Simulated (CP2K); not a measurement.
# PM6 run of SnH2Cl2O (SMILES [OH][SnH]([Cl])[Cl])

What is the vertical electron affinity of SnH2Cl2O at PM6? 

The results are computed with CP2K 2026.2.

2 further runs of the same task are left out: 2 set aside as unsound or not needed.

### Step 1. Starting point

The species is SnH2Cl2O (6 atoms), meant as a singlet with charge 0. SMILES: `[OH][SnH]([Cl])[Cl]`. The shape comes from GFN2-xTB, which is rough for such elements, and wasn't checked as a minimum. This is one conformer, not always the lowest.

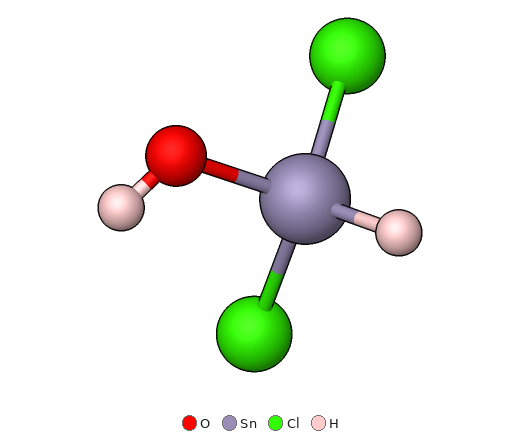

Viewed from a chosen angle; oxygen red, tin purple, chlorine green, hydrogen pink.

### Step 2. A single-point energy at PM6

The input, molecule.xyz:

```xyz
6

O      0.321250     1.025870    -1.089970
Sn     0.105510    -0.169060     0.442320
Cl     1.754400    -1.702570     0.173150
Cl    -1.921080    -1.199860     0.121360
H     -0.482040     1.304910    -1.529440
H      0.221960     0.740720     1.882590
```

The input, mol.inp:

```
&GLOBAL
  PROJECT_NAME mol
  RUN_TYPE ENERGY
  PRINT_LEVEL MEDIUM
&END GLOBAL

&FORCE_EVAL
  METHOD QS
  &DFT
    # Quickstep
    &QS
      METHOD PM6
      EPS_DEFAULT 1.0E-10
      &SE
        &COULOMB
          CUTOFF [angstrom] 50
          RC_RANGE [angstrom] 0
        &END COULOMB
        &EXCHANGE
          CUTOFF [angstrom] 50
          RC_RANGE [angstrom] 0
        &END EXCHANGE
      &END SE
    &END QS
    &POISSON
      PERIODIC NONE
      POISSON_SOLVER ANALYTIC
    &END POISSON
    # self-consistent field
    &SCF
      SCF_GUESS ATOMIC
      EPS_SCF 1.0E-06
      MAX_SCF 100
      ADDED_MOS 8
      &DIAGONALIZATION
        ALGORITHM STANDARD
      &END DIAGONALIZATION
      &MIXING
        METHOD DIRECT_P_MIXING
        ALPHA 0.4
      &END MIXING
    &END SCF
    &PRINT
      &MOMENTS
        PERIODIC F
        REFERENCE COM
        MAX_MOMENT 1
      &END MOMENTS
      &MO ON
        ENERGIES T
        OCCUPATION_NUMBERS T
        NDIGITS 6
        &EACH
          QS_SCF 0
        &END EACH
        ADD_LAST NUMERIC
      &END MO
      &HIRSHFELD OFF
      &END HIRSHFELD
    &END PRINT
  &END DFT
  &SUBSYS
    &CELL
      ABC 13.7 13 13.4
      PERIODIC NONE
    &END CELL
    &TOPOLOGY
      COORD_FILE_NAME molecule.xyz
      COORD_FILE_FORMAT XYZ
      &CENTER_COORDINATES
      &END CENTER_COORDINATES
    &END TOPOLOGY
  &END SUBSYS
&END FORCE_EVAL
```

Launch:

```console
$ OMP_NUM_THREADS=1 cp2k.psmp -i mol.inp > mol.out 2>&1
```

Output:

```text
CP2K| version string:                                       CP2K version 2026.2
[...]
 GLOBAL| Method name                                                        CP2K
[...]
 GLOBAL| Run type                                                         ENERGY
[...]
                             - Atoms:                                          6
[...]
                             - Spherical basis functions:                     28
[...]
 Number of electrons:                                                         26
[...]
     1 P_Mix/Diag. 0.40E+00    0.0     0.70172671       -29.9522713719 -3.00E+01
[...]
    18 DIIS/Diag.  0.48E-07    0.0     0.00000006       -33.2032377283 -9.81E-13
  *** SCF run converged in    18 steps ***
  Core-core repulsion energy [eV]:                           1217.42450380751393
  Core Hamiltonian energy [eV]:                             -1485.89219787424690
  Two-electron integral energy [eV]:                        -1270.07670607565478
  Electronic energy [eV]:                                   -2120.93055091207452
  Total energy [eV]:                                         -903.50604710456048
  Atomic reference energy [eV]:                               899.52587338253159
  Heat of formation [kcal/mol]:                               -91.78499376822202
[...]
 SE_DIPOLE| Moment [Debye]          1.02835551      -2.15988256      -2.58382138
 SE_DIPOLE| Derivative [a.u.]       0.00000000       0.00000000       0.00000000
 ENERGY| Total FORCE_EVAL ( QS ) energy [hartree]            -33.203237728274161
[...]
```

Wall time 0.49 s (1 thread of Arm Neoverse N1, shared host); peak memory 0.14 GiB.

### Step 3. The doublet anion

molecule.xyz is that of step 2.

The input, molecule.inp:

```
&GLOBAL
  PROJECT molecule
  RUN_TYPE ENERGY
  PRINT_LEVEL MEDIUM
&END GLOBAL

&FORCE_EVAL
  METHOD QS
  &DFT
    CHARGE -1
    MULTIPLICITY 2
    SPIN_POLARIZED T
    &QS
      METHOD PM6
      EPS_DEFAULT 1.0E-10
      &SE
        &COULOMB
          CUTOFF [angstrom] 50
          RC_RANGE [angstrom] 0
        &END COULOMB
        &EXCHANGE
          CUTOFF [angstrom] 50
          RC_RANGE [angstrom] 0
        &END EXCHANGE
      &END SE
    &END QS
    &POISSON
      PERIODIC NONE
      POISSON_SOLVER ANALYTIC
    &END POISSON
    &SCF
      SCF_GUESS ATOMIC
      EPS_SCF 1.0E-06
      MAX_SCF 100
      ADDED_MOS 8
      &DIAGONALIZATION
        ALGORITHM STANDARD
      &END DIAGONALIZATION
      &MIXING
        METHOD DIRECT_P_MIXING
        ALPHA 0.4
      &END MIXING
    &END SCF
    &PRINT
      &MOMENTS
        PERIODIC F
        REFERENCE COM
        MAX_MOMENT 1
      &END MOMENTS
      &MO ON
        ENERGIES T
        OCCUPATION_NUMBERS T
        NDIGITS 6
        &EACH
          QS_SCF 0
        &END EACH
        ADD_LAST NUMERIC
      &END MO
      &HIRSHFELD OFF
      &END HIRSHFELD
    &END PRINT
  &END DFT
  &SUBSYS
    &CELL
      ABC [angstrom] 13.7 13 13.4
      PERIODIC NONE
    &END CELL
    &TOPOLOGY
      COORD_FILE_NAME molecule.xyz
      COORD_FILE_FORMAT XYZ
      &CENTER_COORDINATES
      &END CENTER_COORDINATES
    &END TOPOLOGY
  &END SUBSYS
&END FORCE_EVAL
```

Launch:

```console
$ OMP_NUM_THREADS=1 cp2k.psmp -i molecule.inp -o molecule.out
```

Output:

```text
CP2K| version string:                                       CP2K version 2026.2
[...]
 GLOBAL| Method name                                                        CP2K
[...]
 GLOBAL| Run type                                                         ENERGY
[...]
                             - Atoms:                                          6
[...]
                             - Spherical basis functions:                     28
[...]
 Number of electrons:                                                         14
[...]
     1 P_Mix/Diag. 0.40E+00    0.0     0.46542955       -28.8930852863 -2.89E+01
[...]
    19 DIIS/Diag.  0.40E-06    0.0     0.00000054       -33.2586123696 -5.51E-12
  *** SCF run converged in    19 steps ***
  Core-core repulsion energy [eV]:                           1217.42450380751393
  Core Hamiltonian energy [eV]:                             -1517.75042089163708
  Two-electron integral energy [eV]:                        -1209.37390128542597
  Electronic energy [eV]:                                   -2122.43737153434995
  Total energy [eV]:                                         -905.01286772683602
  Atomic reference energy [eV]:                               899.52587338253159
  Heat of formation [kcal/mol]:                              -126.53310555538580
[...]
 SE_DIPOLE| Moment [Debye]          0.73619212      -2.68137618      -2.16879679
 SE_DIPOLE| Derivative [a.u.]       0.00000000       0.00000000       0.00000000
 ENERGY| Total FORCE_EVAL ( QS ) energy [hartree]            -33.258612369645533
[...]
```

Wall time 0.49 s (1 thread of Arm Neoverse N1, shared host); peak memory 0.14 GiB.

### Step 4. Outcome

At PM6:

```
                                         quantity            value
                   singlet SnH2Cl2O: total energy     -33.20324 Eh
                  singlet SnH2Cl2O: dipole moment           3.52 D
                    singlet SnH2Cl2O: HOMO energy        -11.47 eV
                    singlet SnH2Cl2O: LUMO energy         -1.39 eV
                  singlet SnH2Cl2O: HOMO–LUMO gap         10.08 eV
              singlet SnH2Cl2O: heat of formation   -91.8 kcal/mol
                      doublet anion: total energy     -33.25861 Eh
doublet anion: HOMO energy (highest over α and β)         -1.63 eV
 doublet anion: LUMO energy (lowest over α and β)          4.89 eV
                 doublet anion: heat of formation  -126.5 kcal/mol
vertical electron affinity (to the doublet anion)         1.507 eV
```

What this shows: At fixed nuclei the extra electron is bound by 1.51 eV (145 kJ/mol). A minimal valence basis can't be trusted even for the sign of an electron affinity.
